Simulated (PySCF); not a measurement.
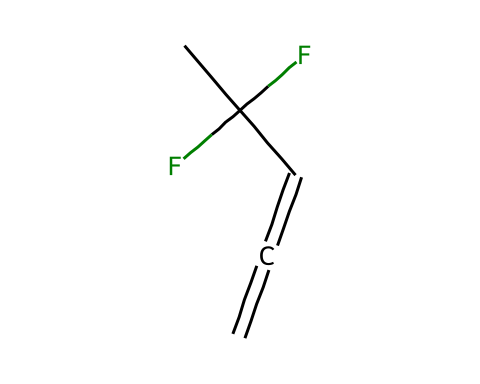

Computed geometry: PBE0-D3(BJ)/def2-SVP optimisation. No frequency run is at hand to confirm it as a minimum. Program: PySCF 2.14.0.

Tabulate dipole (D) at these levels: B3LYP/def2-SVPD; BHandHLYP/def2-SVPD; CAM-B3LYP/def2-SVPD; LC-wPBE/def2-SVPD; LDA/def2-SVPD; PBE/def2-SVPD; PBE0/6-31G*; PBE0/def2-SVP; PBE0/def2-SVPD; ωB97X-D/def2-SVPD.

| level | dipole (D) |
| --- | --- |
| B3LYP/def2-SVPD | 2.75 |
| BHandHLYP/def2-SVPD | 2.92 |
| CAM-B3LYP/def2-SVPD | 2.84 |
| LC-wPBE/def2-SVPD | 2.82 |
| LDA/def2-SVPD | 2.69 |
| PBE/def2-SVPD | 2.58 |
| PBE0/6-31G* | 2.33 |
| PBE0/def2-SVP | 2.52 |
| PBE0/def2-SVPD | 2.75 |
| ωB97X-D/def2-SVPD | 2.78 |

Run times: 10 timed runs behind this (inputs of 13 atoms) needed 15 s to 2.7 min of wall time each (median 1.8 min), on one thread of Arm Neoverse V1. The hosts were shared with other jobs.
